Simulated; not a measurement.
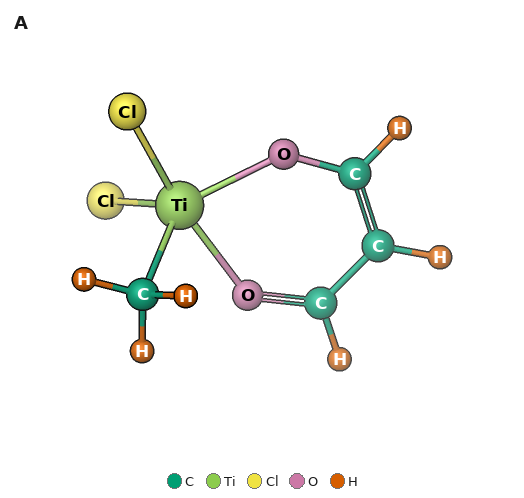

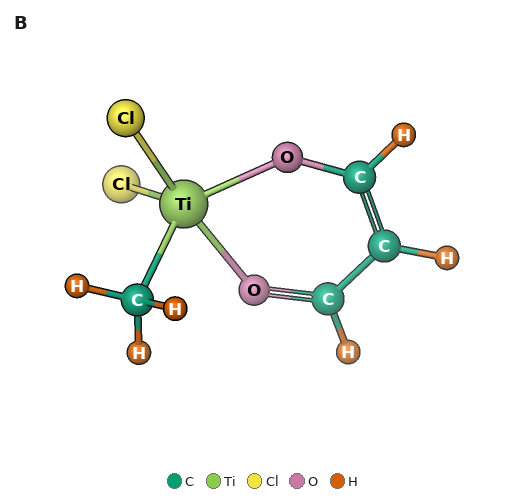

Atoms fade into the background with distance from the viewer. Charge 0, singlet. Computed geometry: PBE0-D4/def2-TZVP optimisation.

How are A and B related: the same structure turned, mirror images, conformers, diastereomers or constitutional isomers?

They are the same structure, C4H6Cl2O2Ti ([CH3][Ti-]1([Cl])([Cl])[O]C=CC=[O+]1), seen from two directions: a rotation takes one into the other. The geometry is chiral (C1), so its mirror image would differ.

Run time: the PBE0-D4/def2-TZVP relaxation behind this took 58 s on one NVIDIA H100 GPU, with 5 threads of AMD EPYC 7R13. Shared host and GPU; development build.
